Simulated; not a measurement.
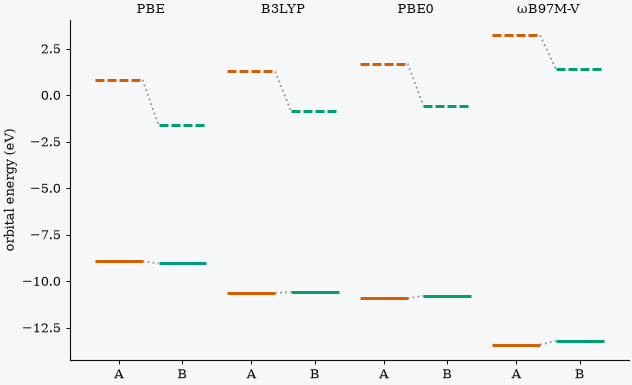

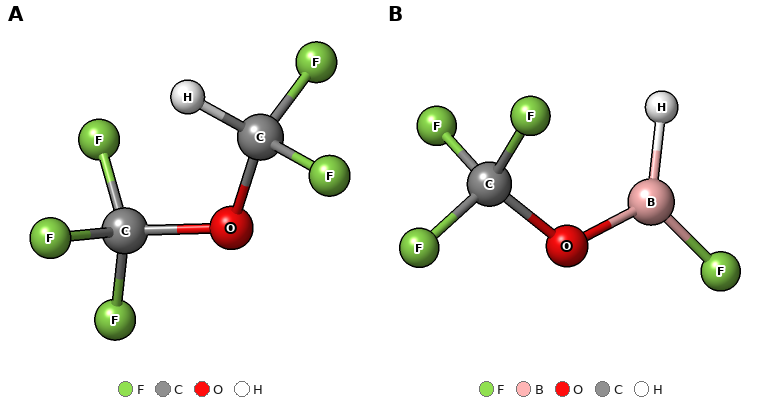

One change: A, C₂HF₅O (SMILES FC(F)OC(F)(F)F), becomes B, CHBF₄O (SMILES FBOC(F)(F)F). CHF₂ (bound through C) on O is replaced by BHF (bound through B). HOMO (solid) and LUMO (dashed) computed in def2-TZVPP at PBE0-D4/def2-TZVP geometries, both minima by their frequencies, gas phase. Empty levels above zero depend strongly on the basis.

Question: What does the change do to HOMO and LUMO?

Answer: PBE: the HOMO falls by 0.11 eV, the LUMO falls by 2.43 eV, and the separation goes from 9.76 to 7.44 eV. B3LYP: the HOMO rises by 0.07 eV, the LUMO falls by 2.14 eV, and the separation goes from 11.92 to 9.71 eV. PBE0: the HOMO rises by 0.13 eV, the LUMO falls by 2.27 eV, and the separation goes from 12.62 to 10.22 eV. ωB97M-V: the HOMO rises by 0.20 eV, the LUMO falls by 1.81 eV, and the separation goes from 16.63 to 14.62 eV.

Question: Do the functionals agree on the effect?

Answer: Not on every direction; the HOMO shift lies between −0.11 and 0.20 eV and the LUMO shift between −2.43 and −1.81 eV, while the separations themselves differ by up to 7.2 eV between functionals.

Caveats: one conformer of each flexible molecule.
